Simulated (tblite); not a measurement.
## Molecular dynamics of CH4AlNS (charge −1)

- system: CH4AlNS, charge −1, multiplicity 2
- method: IPEA1-xTB, U-SCC (tblite 0.8.0)

The geometry comes from this level: PBE0-D4/def2-TZVP.

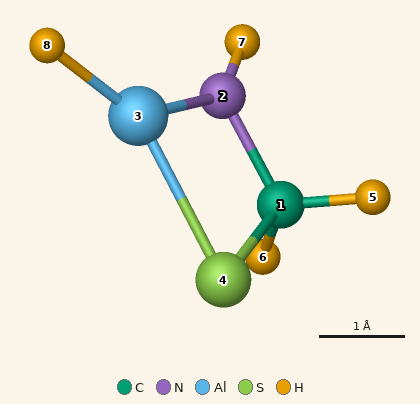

Figure 1. The input geometry (ball-and-stick view, seen at a tilt; atoms are numbered from 1 in the order of the input). Sticks mark near contacts. Bond lengths as drawn: Al–H 1.57 Å, Al–N 1.76 Å, Al–S 2.17 Å, C–H 1.09 Å, C–N 1.45 Å, C–S 1.85 Å and H–N 1.00 Å.

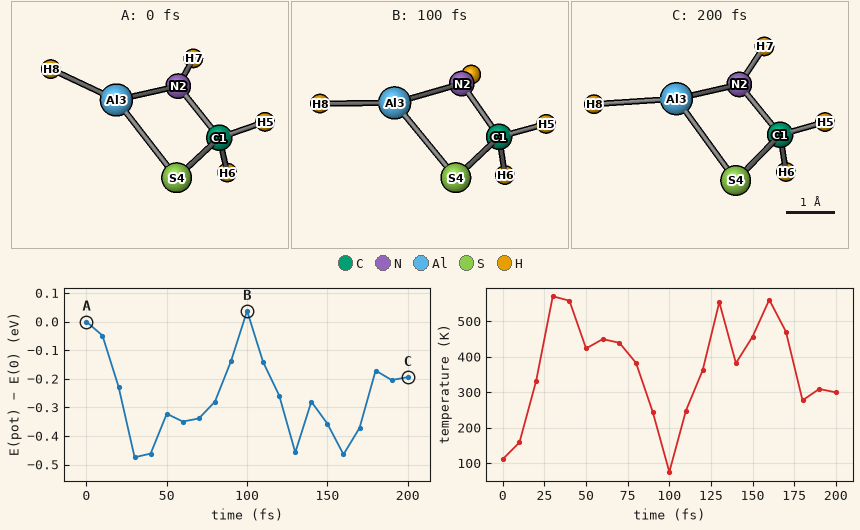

Figure 2. Frames of the molecular dynamics (ball-and-stick, seen at a tilt) above the curves, on which the letters mark them. The trajectory kept here has 21 frames over 200 fs. The temperature starts at 112 K, ranges from 75 to 571 K and averages 363 K over the second half. The potential energy ends 0.194 eV below its first value. After an unweighted best fit of the last frame on the first, the root-mean-square displacement is 0.26 Å, and H8 has moved furthest (0.43 Å).

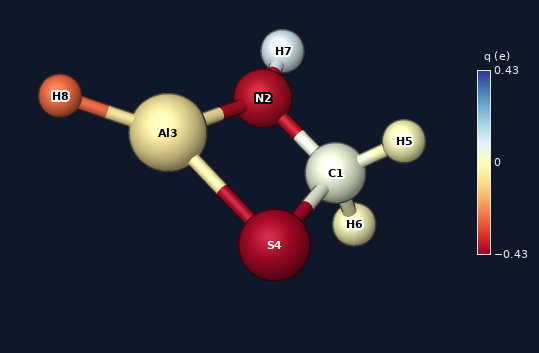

Figure 3. Mulliken charges, as the colour of each atom (ball-and-stick view, seen at a tilt; atoms are numbered from 1 in the order of the input). By element: C +0.05, N −0.40, Al −0.05, S −0.41 and H −0.26 to +0.09 e.

The input and output of the run follow.

The input (xtb_job.py):
```python
import json
import numpy as np
from ase.io import read
from tblite.ase import TBLite
from ase.units import Hartree
from ase.units import Debye
from ase import units
from ase.md.velocitydistribution import MaxwellBoltzmannDistribution, Stationary, ZeroRotation
from ase.md.verlet import VelocityVerlet

mol = read("molecule.xyz")
start = mol.get_positions()

mol.calc = TBLite(
    method="IPEA1-xTB",
    charge=-1,
    multiplicity=2,
    guess="eeqbc",
    spin_polarization=1.0,
    verbosity=0,
)
MaxwellBoltzmannDistribution(mol, temperature_K=100, rng=np.random.default_rng(954))
Stationary(mol)
ZeroRotation(mol)
dyn = VelocityVerlet(mol, timestep=0.5 * units.fs, trajectory="md.traj", logfile="-", loginterval=20)
dyn.run(400)
print(f"Potential energy: {mol.get_potential_energy() / Hartree:.6f} Eh")
print(f"Dipole: {np.linalg.norm(mol.get_dipole_moment()) / Debye:.4f} D")
print("Charges:", np.round(mol.get_charges(), 4))
print("Final positions (angstrom):")
for a in mol:
    print(f"{a.symbol:<2} {a.x:12.6f} {a.y:12.6f} {a.z:12.6f}")
json.dump(dict(energy=mol.get_potential_energy(), forces=mol.get_forces().tolist(), dipole=mol.get_dipole_moment().tolist(), charges=mol.get_charges().tolist(),
               symbols=mol.get_chemical_symbols(), start=start.tolist(), final=mol.positions.tolist()), open("results.json", "w"))
```

File molecule.xyz:
```
8

C     -0.384000     0.821900    -0.401500
N      0.729200     0.248000     0.333700
Al     0.162000    -1.422800     0.377400
S     -1.523200    -0.604000    -0.724800
H     -0.095100     1.244800    -1.368800
H     -0.941200     1.572400     0.168100
H      1.466300     0.874500     0.606000
H      0.678200    -2.791900     0.954000
```

Run as:
```bash
python xtb_job.py
```

What the program printed:
```
Time[ps]      Etot[eV]     Epot[eV]     Ekin[eV]    T[K]
0.0000        -374.1744    -374.2897       0.1154   111.6
0.0100        -374.1745    -374.3386       0.1641   158.7
0.0200        -374.1744    -374.5173       0.3429   331.6
0.0300        -374.1743    -374.7643       0.5901   570.6
0.0400        -374.1742    -374.7513       0.5771   558.1
0.0500        -374.1742    -374.6121       0.4379   423.5
0.0600        -374.1741    -374.6393       0.4651   449.8
0.0700        -374.1740    -374.6284       0.4545   439.5
0.0800        -374.1740    -374.5697       0.3957   382.7
0.0900        -374.1743    -374.4278       0.2535   245.1
0.1000        -374.1742    -374.2523       0.0780    75.4
0.1100        -374.1744    -374.4314       0.2570   248.6
0.1200        -374.1743    -374.5483       0.3740   361.7
0.1300        -374.1746    -374.7474       0.5728   554.0
0.1400        -374.1745    -374.5695       0.3950   382.0
0.1500        -374.1745    -374.6470       0.4725   456.9
0.1600        -374.1745    -374.7544       0.5799   560.8
0.1700        -374.1744    -374.6615       0.4872   471.1
0.1800        -374.1743    -374.4609       0.2866   277.2
0.1900        -374.1743    -374.4941       0.3198   309.3
0.2000        -374.1740    -374.4840       0.3099   299.7
Potential energy: -13.762032 Eh
Dipole: 7.0367 D
Charges: [ 0.0455 -0.3966 -0.0519 -0.4135 -0.0046 -0.0108  0.0904 -0.2585]
Final positions (angstrom):
C     -0.335039     0.857670    -0.360661
N      0.782692     0.328304     0.392363
Al     0.210766    -1.436801     0.327737
S     -1.591152    -0.641679    -0.732362
H     -0.135326     1.288808    -1.319605
H     -0.962379     1.505405     0.211487
H      1.660543     0.872498     0.241988
H      0.074552    -2.735865     1.493502
```

Trajectory as extended XYZ (Å, eV, eV/Å), 21 frames, from step=0 to step=400:
```
8
Properties=species:S:1:pos:R:3:forces:R:3 step=0 time_fs=0.0 energy=-374.28975 temperature=111.6
C    -0.3840    0.8219   -0.4015    0.2162   0.8514  -0.0594
N     0.7292    0.2480    0.3337   -0.0280  -0.4419   0.0794
Al    0.1620   -1.4228    0.3774   -0.1142  -1.3797   0.2298
S    -1.5232   -0.6040   -0.7248   -0.6320   0.1633  -0.3823
H    -0.0951    1.2448   -1.3688   -0.1529   0.0516   0.1742
H    -0.9412    1.5724    0.1681    0.0684  -0.0360  -0.2273
H     1.4663    0.8745    0.6060    0.3887   1.0397  -0.0077
H     0.6782   -2.7919    0.9540    0.2537  -0.2483   0.1932
8
Properties=species:S:1:pos:R:3:forces:R:3 step=20 time_fs=10.0 energy=-374.33857 temperature=158.7
C    -0.3945    0.8075   -0.3827    0.5202   0.6651  -0.3556
N     0.7675    0.2615    0.3573   -0.9138   1.0617  -0.4262
Al    0.1563   -1.4301    0.3658    0.7230  -1.7516   0.4038
S    -1.5302   -0.6023   -0.7329   -0.8785   0.3578  -0.3104
H    -0.0992    1.2456   -1.3521   -0.1437  -0.1820   0.3883
H    -0.9456    1.5885    0.1591    0.1507  -0.3743  -0.0589
H     1.4273    1.0373    0.3960    0.5198  -0.0631   0.2934
H     0.6951   -2.8479    1.1696    0.0223   0.2864   0.0657
8
Properties=species:S:1:pos:R:3:forces:R:3 step=40 time_fs=20.0 energy=-374.51729 temperature=331.6
C    -0.3700    0.8223   -0.3738   -0.6053   0.8818  -0.6093
N     0.7716    0.3352    0.3651   -0.0888  -0.9213   0.2467
Al    0.1742   -1.4937    0.3656    0.9204  -0.2387  -0.2952
S    -1.5598   -0.5904   -0.7487    0.1338   0.5056   0.2261
H    -0.1263    1.2763   -1.3581   -0.0880  -0.1360   0.6905
H    -0.9806    1.5322    0.2061    0.2671  -0.0503  -0.4180
H     1.5485    1.0177    0.3424   -0.4937  -0.2915  -0.1055
H     0.7467   -2.6802    1.4799   -0.0453   0.2504   0.2647
8
Properties=species:S:1:pos:R:3:forces:R:3 step=60 time_fs=30.0 energy=-374.76434 temperature=570.6
C    -0.3806    0.8630   -0.3843   -0.4021   0.4352  -0.4465
N     0.7426    0.3452    0.3852   -0.0637  -0.4331  -0.2737
Al    0.2237   -1.5695    0.3587    0.5621   0.3019   0.0933
S    -1.5861   -0.5628   -0.7586    0.9842   0.7262   0.5335
H    -0.0839    1.3597   -1.3397   -0.2373  -0.5716   0.6345
H    -0.9944    1.5972    0.1672    0.3372  -0.3535  -0.2121
H     1.5793    0.9524    0.2255   -0.8543  -0.5001   0.0809
H     0.7292   -2.2343    1.9587   -0.3262   0.3949  -0.4100
8
Properties=species:S:1:pos:R:3:forces:R:3 step=80 time_fs=40.0 energy=-374.75134 temperature=558.1
C    -0.4213    0.8847   -0.3974    0.2710  -0.3195  -0.3147
N     0.6716    0.2965    0.3923    0.4071   0.9826  -1.4628
Al    0.2912   -1.6322    0.3554   -0.4074   1.0775   0.5667
S    -1.5862   -0.5164   -0.7531    0.6050  -0.0993   0.5692
H    -0.0576    1.2941   -1.3718   -0.4523  -0.1609   0.8962
H    -0.9788    1.6634    0.1506    0.3075  -0.3913  -0.4062
H     1.5017    0.8675    0.1099   -0.4406  -0.4540   0.5962
H     0.4334   -1.5301    2.0971   -0.2904  -0.6350  -0.4445
8
Properties=species:S:1:pos:R:3:forces:R:3 step=100 time_fs=50.0 energy=-374.61206 temperature=423.5
C    -0.4467    0.8587   -0.4077    0.4150   1.9944  -1.2452
N     0.6021    0.2664    0.3332    2.0005  -0.1206   0.3154
Al    0.3449   -1.6593    0.3676   -1.2043   1.0285   0.0402
S    -1.5709   -0.4754   -0.7320   -0.6308  -1.5573   0.0533
H    -0.1151    1.3036   -1.3876   -0.2206  -0.3051   0.8342
H    -0.9731    1.6827    0.1173    0.2418  -0.5129  -0.1215
H     1.4799    0.8145    0.2780   -0.5401   0.3076  -0.0601
H    -0.1477   -1.3539    1.9233   -0.0616  -0.8347   0.1837
8
Properties=species:S:1:pos:R:3:forces:R:3 step=120 time_fs=60.0 energy=-374.63928 temperature=449.8
C    -0.4459    0.8954   -0.4540    0.3032  -0.0157   0.1133
N     0.6326    0.2416    0.2843    0.1659   1.2016   0.1026
Al    0.3553   -1.6502    0.3841   -1.7192   0.6350  -0.0037
S    -1.5699   -0.4758   -0.7097   -0.2837  -1.0954  -0.5093
H    -0.1340    1.3791   -1.4156   -0.3385  -0.4349   0.9804
H    -0.9736    1.6306    0.1817    0.3917  -0.0843  -0.5169
H     1.2927    1.0056    0.4587    0.6685  -0.2048   0.2324
H    -0.6864   -1.8945    1.7872    0.8120  -0.0016  -0.3989
8
Properties=species:S:1:pos:R:3:forces:R:3 step=140 time_fs=70.0 energy=-374.62844 temperature=439.5
C    -0.4225    0.9060   -0.4576    0.5248   0.5341   0.0359
N     0.7022    0.2839    0.2545   -0.7365  -0.8985  -0.1345
Al    0.3100   -1.6162    0.3961   -0.6981   0.6464  -1.0984
S    -1.5758   -0.5078   -0.6993    0.6985  -0.0025   0.0296
H    -0.1564    1.3895   -1.4367   -0.2095  -0.7427   0.9171
H    -0.9066    1.7010    0.1436    0.0753  -0.4872  -0.2627
H     1.3353    0.9361    0.6962    0.3083   0.8980   0.0537
H    -0.6174   -2.5077    1.4118    0.0371   0.0522   0.4592
8
Properties=species:S:1:pos:R:3:forces:R:3 step=160 time_fs=80.0 energy=-374.56969 temperature=382.7
C    -0.3749    0.8880   -0.4207   -0.5972  -0.4013  -1.5051
N     0.7659    0.3185    0.2440   -0.3965  -0.4798   0.1132
Al    0.2351   -1.5628    0.3771   -0.2873  -0.1751  -0.3025
S    -1.5636   -0.5432   -0.6882    0.5693   0.1551   0.4186
H    -0.1467    1.2150   -1.4664   -0.2353   0.1809   1.1001
H    -0.9145    1.6849    0.1164    0.3915  -0.2696  -0.1867
H     1.2645    1.0548    0.7257    0.4984   0.5288   0.4159
H    -0.3849   -3.0102    1.3030    0.0572   0.4610  -0.0535
8
Properties=species:S:1:pos:R:3:forces:R:3 step=180 time_fs=90.0 energy=-374.42776 temperature=245.1
C    -0.3619    0.8239   -0.4283    0.3386   1.5803  -0.4200
N     0.8282    0.3487    0.2628   -0.7542  -0.7283  -0.4486
Al    0.1545   -1.5135    0.3462    1.2387  -0.7393   0.5026
S    -1.5368   -0.5733   -0.6679   -0.5967   0.3303  -0.3632
H    -0.1397    1.2912   -1.4229   -0.2510  -0.6630   0.7942
H    -0.8538    1.6223    0.1575   -0.1338  -0.3686  -0.2478
H     1.2321    1.1508    0.7433    0.3058   0.1654   0.2754
H    -0.1388   -3.1342    1.2107   -0.1473   0.4232  -0.0926
8
Properties=species:S:1:pos:R:3:forces:R:3 step=200 time_fs=100.0 energy=-374.25225 temperature=75.4
C    -0.3409    0.8182   -0.4240    0.0050   1.0052  -0.2760
N     0.8568    0.3517    0.2704   -0.7568  -0.4758  -0.2729
Al    0.1163   -1.4867    0.3303    2.1763  -0.2756   0.4242
S    -1.5265   -0.5952   -0.6574   -1.2367   0.2502  -0.7987
H    -0.1619    1.2364   -1.4413   -0.0669  -0.2296   0.9865
H    -0.9466    1.5226    0.1604    0.4756   0.2857  -0.2477
H     1.2872    1.1087    0.8236   -0.2995  -0.1512  -0.2037
H    -0.0279   -2.9343    1.0797   -0.2969  -0.4090   0.3883
8
Properties=species:S:1:pos:R:3:forces:R:3 step=220 time_fs=110.0 energy=-374.43139 temperature=248.6
C    -0.3248    0.8575   -0.3967   -0.3693   0.0117  -1.4710
N     0.8350    0.3171    0.2569    0.1006   0.9124   0.7263
Al    0.1501   -1.4758    0.3307    1.2466  -1.2098   0.4282
S    -1.5498   -0.6059   -0.6681   -0.4056   1.2606  -0.2164
H    -0.1114    1.2169   -1.4278   -0.2397  -0.2055   0.7515
H    -0.8317    1.6775    0.1258    0.0051  -0.3395   0.0931
H     1.2227    1.0590    0.8812   -0.1906  -0.6650  -0.3779
H    -0.1815   -2.9594    1.2340   -0.1472   0.2350   0.0663
8
Properties=species:S:1:pos:R:3:forces:R:3 step=240 time_fs=120.0 energy=-374.54829 temperature=361.7
C    -0.3418    0.8767   -0.4133   -0.1456  -0.5772  -0.4397
N     0.8008    0.2955    0.2558    0.5851   0.6377   0.5689
Al    0.2262   -1.5032    0.3447   -0.3387  -1.2734   0.0572
S    -1.5845   -0.5825   -0.6856    0.8276   1.1646   0.2529
H    -0.1184    1.2559   -1.4262   -0.1891  -0.1752   0.6331
H    -0.7766    1.6778    0.1845   -0.4634  -0.0409  -0.1784
H     1.1889    0.9371    0.9849   -0.4896  -0.3111  -0.6974
H    -0.4531   -2.8174    1.4691    0.2137   0.5755  -0.1966
8
Properties=species:S:1:pos:R:3:forces:R:3 step=260 time_fs=130.0 energy=-374.74743 temperature=554.0
C    -0.3905    0.8465   -0.4275   -0.1269  -0.2274  -0.4099
N     0.7765    0.2890    0.2596   -0.3658   0.7170   0.5235
Al    0.2944   -1.5714    0.3589   -0.7751   0.0882  -0.7252
S    -1.5976   -0.5285   -0.6981    0.8102  -0.5239  -0.1149
H    -0.1659    1.3043   -1.4018    0.0241  -0.2487   0.3389
H    -0.9762    1.5610    0.1384    0.3060   0.4927   0.4392
H     1.0577    0.9525    1.0102   -0.0169  -0.2996  -0.4585
H    -0.5629   -2.2065    1.5978    0.1444   0.0017   0.4069
8
Properties=species:S:1:pos:R:3:forces:R:3 step=280 time_fs=140.0 energy=-374.56954 temperature=382.0
C    -0.4484    0.8199   -0.4242    1.8315   1.4057   0.0271
N     0.7253    0.2986    0.2723   -0.2972  -0.6793   0.2236
Al    0.3318   -1.6378    0.3559   -1.3538   1.1252   0.3383
S    -1.5903   -0.4900   -0.7130   -0.3135  -1.8895  -0.0990
H    -0.1839    1.2904   -1.3786   -0.1488  -0.0127   0.0193
H    -0.8828    1.5920    0.1987   -0.5913   0.3826   0.1351
H     1.0332    1.0146    0.9407    0.3304   0.0519  -0.1757
H    -0.4468   -1.5489    1.9211    0.5427  -0.3840  -0.4686
8
Properties=species:S:1:pos:R:3:forces:R:3 step=300 time_fs=150.0 energy=-374.64704 temperature=456.9
C    -0.4233    0.8960   -0.3989   -0.7304  -0.7967  -0.8872
N     0.6603    0.2854    0.3001    0.3837   0.1399  -0.2358
Al    0.3257   -1.6682    0.3589   -0.8109   1.1247  -0.0209
S    -1.5856   -0.4997   -0.7290    0.5922  -0.4551   0.4874
H    -0.2173    1.3236   -1.3827    0.4472   0.1489   0.0292
H    -0.9548    1.6500    0.1655   -0.1840   0.3793   0.4389
H     1.2479    1.0323    0.6722    0.4096   0.2263   0.0611
H     0.0618   -1.2578    1.9680   -0.1074  -0.7671   0.1273
8
Properties=species:S:1:pos:R:3:forces:R:3 step=320 time_fs=160.0 energy=-374.75437 temperature=560.8
C    -0.4365    0.9537   -0.4091    0.4739  -1.9614  -0.0401
N     0.6348    0.3006    0.3301   -0.1073  -0.3818   0.0816
Al    0.2900   -1.6575    0.3626   -0.2623   1.2562   0.0683
S    -1.5660   -0.5244   -0.7329    0.5607   0.6619   0.1717
H    -0.0420    1.4462   -1.2966   -0.4404  -0.0975  -0.5061
H    -0.9932    1.6709    0.1626   -0.4350   0.4255   0.4198
H     1.4710    0.8722    0.2398    0.4632   0.4753   0.0432
H     0.5459   -1.6414    2.0488   -0.2528  -0.3782  -0.2384
8
Properties=species:S:1:pos:R:3:forces:R:3 step=340 time_fs=170.0 energy=-374.66150 temperature=471.1
C    -0.4519    0.9141   -0.4112    0.3609  -1.2426   0.3102
N     0.6515    0.3323    0.3518   -0.1231  -0.3221  -0.1657
Al    0.2454   -1.6074    0.3678    0.3386   0.3136   0.1177
S    -1.5325   -0.5339   -0.7313   -0.7951  -0.2332  -0.0876
H    -0.2009    1.3868   -1.3541    0.4196  -0.0154  -0.2525
H    -1.0176    1.6176    0.1588   -0.5533   0.5987   0.5285
H     1.5071    0.6763   -0.0754    0.7147   0.4237   0.0194
H     0.7709   -2.3373    1.9584   -0.3623   0.4774  -0.4701
8
Properties=species:S:1:pos:R:3:forces:R:3 step=360 time_fs=180.0 energy=-374.46092 temperature=277.2
C    -0.4558    0.8391   -0.3829    1.2779   0.2489  -0.4196
N     0.6983    0.3559    0.3519   -0.0074  -0.8349   0.6079
Al    0.2120   -1.5435    0.3743    0.5861   0.1466  -0.7063
S    -1.5221   -0.5517   -0.7315   -1.6231  -1.3226  -0.0974
H    -0.1838    1.2463   -1.3447    0.2346   0.5414  -0.4559
H    -1.0394    1.5597    0.1396   -0.4375   0.7726   0.6207
H     1.5553    0.6456   -0.1312    0.0820   0.3147  -0.0067
H     0.6869   -2.6890    1.5184   -0.1126   0.1333   0.4572
8
Properties=species:S:1:pos:R:3:forces:R:3 step=380 time_fs=190.0 energy=-374.49411 temperature=309.3
C    -0.4024    0.8345   -0.3738    0.4843  -0.4938   0.2103
N     0.7522    0.3391    0.3733    0.0046   0.3389  -0.2798
Al    0.1997   -1.4778    0.3598    0.7051  -0.7008  -0.4687
S    -1.5534   -0.6000   -0.7340   -0.1606   0.3317   0.1207
H    -0.1019    1.3217   -1.2852    0.0347   0.0787  -0.8268
H    -0.9707    1.5472    0.1806   -0.6722   0.5374   0.5645
H     1.5768    0.8091   -0.0475   -0.2182  -0.3847   0.4628
H     0.4567   -2.8501    1.3939   -0.1777   0.2925   0.2170
8
Properties=species:S:1:pos:R:3:forces:R:3 step=400 time_fs=200.0 energy=-374.48396 temperature=299.7
C    -0.3350    0.8577   -0.3607   -0.6792  -1.6014   0.2155
N     0.7827    0.3283    0.3924    0.3028   0.7653   0.0963
Al    0.2108   -1.4368    0.3277    0.3864  -1.4641  -0.3822
S    -1.5912   -0.6417   -0.7324    1.0068   1.1038   0.5077
H    -0.1353    1.2888   -1.3196    0.4685   0.3888  -0.6889
H    -0.9624    1.5054    0.2115   -0.4435   0.6884   0.3543
H     1.6605    0.8725    0.2420   -0.9387  -0.4099  -0.1256
H     0.0746   -2.7359    1.4935   -0.1029   0.5291   0.0229
```

Results in brief:

```tsv
quantity	value
outcome	finished
mean temperature over the second half	363 K
trajectory	21 frames kept, 200 fs
potential energy (last step)	−13.762032 hartree
largest force (last step)	1.753 eV/Å
hardware	1 thread of Intel Xeon (Granite Rapids), 64 GiB of memory available, shared host
wall time	2.1 s
peak memory	0.11 GiB
```

Settings chosen away from the usual ones: guess; spinpol. So short a trajectory is not equilibrated.
